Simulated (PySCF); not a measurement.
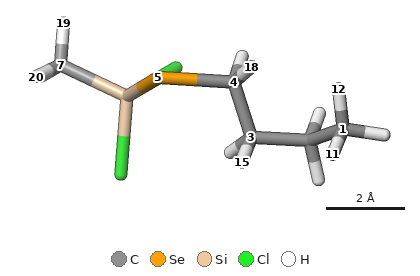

Fig. 1: The structure as given in the input (stick view, seen at a tilt; atoms are numbered from 1 in the order of the input).

C5H12Cl2SeSi: NMR shielding calculation

System: C5H12Cl2SeSi (MeSiCl2(SeBu)), SMILES CCCC[Se][Si](C)(Cl)Cl.
Method: GIAO PBE0/6-31G* NMR shielding, non-relativistic, gas phase (PySCF 2.14.0).

The geometry comes from this level: GFN2-xTB. Figures and captions count atoms from 1; the log counts them from 0 in places.

**The program's output**
```
coarse grid: 81944 points
cycle   1  E = -3807.9669259892  dE = -9.810e-02  |g| = 5.347e-01  |ddm| = 4.159e+00
cycle   2  E = -3807.9516024225  dE =  1.532e-02  |g| = 5.841e-01  |ddm| = 1.309e+00
cycle   3  E = -3808.0464886910  dE = -9.489e-02  |g| = 6.995e-02  |ddm| = 7.345e-01
cycle   4  E = -3808.0478057509  dE = -1.317e-03  |g| = 2.232e-02  |ddm| = 1.202e-01
cycle   5  E = -3808.0479352757  dE = -1.295e-04  |g| = 8.214e-03  |ddm| = 3.362e-02
cycle   6  E = -3808.0479520523  dE = -1.678e-05  |g| = 1.661e-03  |ddm| = 9.727e-03
cycle   7  E = -3808.0479526989  dE = -6.466e-07  |g| = 3.712e-04  |ddm| = 2.155e-03
final grid: 169000 points
cycle   8  E = -3808.0479928001  dE = -2.076e-08  |g| = 4.966e-04  |ddm| = 1.728e-03
cycle   9  E = -3808.0479927344  dE =  6.566e-08  |g| = 7.045e-04  |ddm| = 1.429e-03
cycle  10  E = -3808.0479928700  dE = -1.356e-07  |g| = 3.950e-05  |ddm| = 8.101e-04
cycle  11  E = -3808.0479928704  dE = -3.611e-10  |g| = 8.605e-06  |ddm| = 5.030e-05
```

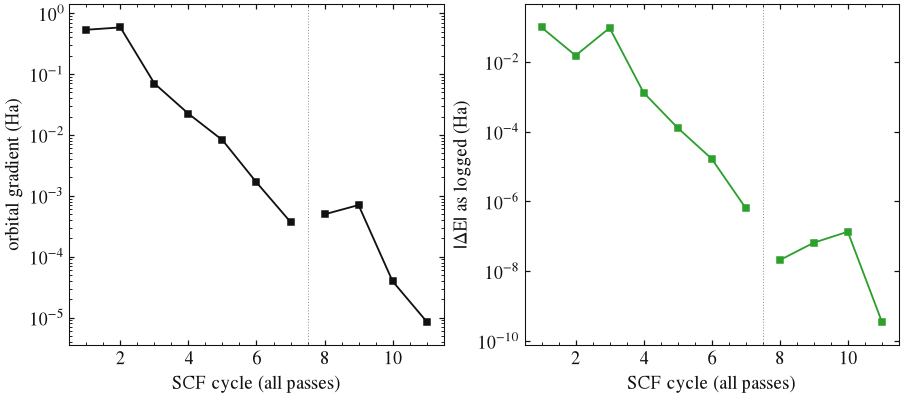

Fig. 2: Convergence of the self-consistent field: orbital gradient and size of the energy change against the SCF cycle. The dotted line marks the change from a coarse to the final integration grid. The first 7 cycles use a coarse grid, the final grid takes over at cycle 8, and the field converges after 11 cycles in all.

```
converged SCF energy = -3808.0479928704

GIAO shielding tensors (ppm)
atom      isotropic    diamagn.    paramagn.     s11        s22        s33       span
  0 C      182.527     246.443     -63.916    168.528    183.400    195.653     27.126
  1 C      171.591     243.976     -72.385    164.140    167.088    183.545     19.405
  2 C      158.438     247.992     -89.554    141.781    150.291    183.244     41.463
  3 C      163.892     249.883     -85.991    142.882    163.276    185.519     42.638
  4 Se    1847.542    3001.132   -1153.590   1636.619   1818.704   2087.301    450.682
  5 Si     344.744     877.634    -532.890    311.399    347.189    375.643     64.244
  6 C      184.405     249.745     -65.340    171.058    178.826    203.330     32.272
  7 Cl     881.647    1150.435    -268.788    741.793    901.585   1001.562    259.770
  8 Cl     824.816    1149.481    -324.665    708.042    821.638    944.767    236.725
  9 H       31.259      28.670       2.589     26.456     28.465     38.856     12.399
 10 H       31.644      29.624       2.020     27.340     30.020     37.572     10.232
 11 H       31.237      29.999       1.238     26.027     31.846     35.838      9.811
 12 H       30.919      31.204      -0.286     25.765     31.920     35.071      9.306
 13 H       30.611      30.760      -0.149     24.666     30.284     36.882     12.216
 14 H       30.431      33.179      -2.749     25.531     31.600     34.161      8.629
 15 H       30.188      33.912      -3.724     22.720     30.829     37.015     14.295
 16 H       29.484      33.051      -3.568     23.710     30.774     33.967     10.257
 17 H       29.602      32.409      -2.807     21.778     29.593     37.434     15.657
 18 H       31.886      28.345       3.541     27.306     30.085     38.266     10.960
 19 H       31.873      28.292       3.581     27.304     30.290     38.023     10.719
 20 H       31.822      26.661       5.161     27.215     29.312     38.939     11.724
```

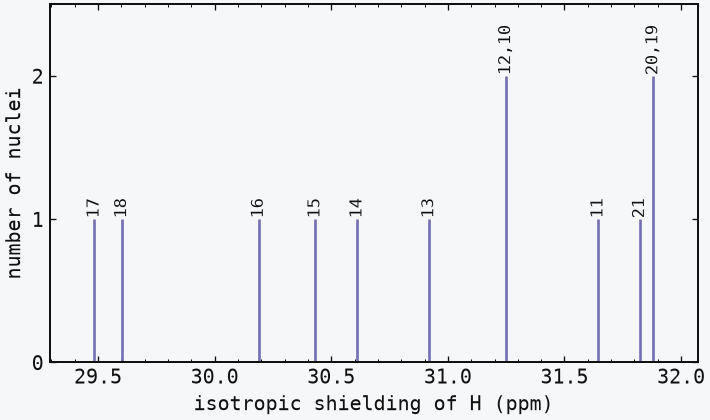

Fig. 3: Isotropic shieldings of the hydrogen nuclei in this fixed geometry, labelled by atom number; shielding grows to the right, so chemical shift grows to the left. The least shielded is H17 (29.5 ppm), the most shielded H19 (31.9 ppm).

This output came from the following input.

**Input**
```
{"job": {"xc": "PBE0", "basis": "6-31G*", "kind": "nmr", "pop": false}, "charge": 0, "multiplicity": 1}
C     -3.490485     0.420283    -0.243348
C     -2.444331    -0.519582     0.344253
C     -1.075392    -0.395938    -0.327838
C     -0.408387     0.932509    -0.025243
Se     1.375692     1.094553    -0.863781
Si     2.538462    -0.452404     0.367128
C      4.367404     0.056388     0.330316
Cl     1.844504    -0.482627     2.278263
Cl     2.335472    -2.336205    -0.373914
H     -4.461488     0.228549     0.207007
H     -3.575868     0.269805    -1.317237
H     -3.234598     1.460458    -0.059686
H     -2.338122    -0.327144     1.414410
H     -2.789008    -1.549231     0.226279
H     -1.186432    -0.509915    -1.408597
H     -0.437144    -1.208258     0.029146
H     -0.268692     1.077071     1.046669
H     -0.976436     1.769901    -0.430398
H      4.519707     0.995668     0.852987
H      4.699563     0.189747    -0.695001
H      4.996658    -0.696686     0.794582
```

The first line tells a small driver script what to run in PySCF; the rest is the geometry in Å.

Run as:
```bash
OMP_NUM_THREADS=1 python <driver script> task.json out
```

**Summary**

- outcome: converged
- total energy: −3808.047993 hartree
- HOMO: −6.69 eV
- LUMO: −0.33 eV
- dipole moment: 0.92 D
- isotropic shielding, C: 158.4 to 184.4 ppm
- isotropic shielding, Se: 1847.5 ppm
- isotropic shielding, Si: 344.7 ppm
- isotropic shielding, Cl: 824.8 to 881.6 ppm
- isotropic shielding, H: 29.5 to 31.9 ppm
- hardware: 1 CPU thread, shared host
- wall time: 41 s
- peak memory: 1 GiB

Spin–orbit coupling is left out, which matters for the heavy atoms.

Hardware used: one thread of Arm Neoverse V1. The machine was shared with other jobs.
